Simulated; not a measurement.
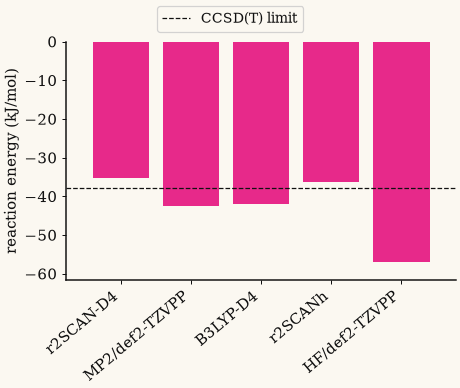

Electronic reaction energy of CH₅AlS (C[S][AlH2]) + GaH₃O ([OH][GaH2]) → GaAlH₄O ([AlH2][O][GaH2]) + CH₄S (CS) (SMILES in brackets) at several levels (functionals in def2-TZVPP unless a basis is named), isolated molecules at PBE0-D4 triple-zeta geometries, minima by their frequencies, no zero-point or thermal terms. The line is frozen-core CCSD(T) at the basis limit (MP2 extrapolated from triple and quadruple zeta, plus CCSD(T) less MP2 in a smaller set). No dispersion term is added to r2SCANh. The distance of MP2/def2-TZVPP to the limit includes basis error. The limit lies 5.0 kJ/mol from CCSD(T)/def2-TZVPP, so the line itself is uncertain by a part of that.

Which level comes closest to the line (CCSD(T) limit), and which misses most?

Answer. Closest r2SCANh (−36.4 kJ/mol), against −37.8 kJ/mol; farthest HF/def2-TZVPP (−57.1 kJ/mol).

Give the values.

Answer.
| level | kJ/mol | less CCSD(T) limit |
| --- | --- | --- |
| r2SCAN-D4 | −35.3 | 2.4 |
| MP2/def2-TZVPP | −42.6 | −4.8 |
| B3LYP-D4 | −42.1 | −4.3 |
| r2SCANh | −36.4 | 1.4 |
| HF/def2-TZVPP | −57.1 | −19.3 |
| CCSD(T) limit | −37.8 | 0.0 |

Known limits of this run: no scalar relativity up to krypton; outer-core shells are correlated without core-valence functions, which makes the correlated values less sure.
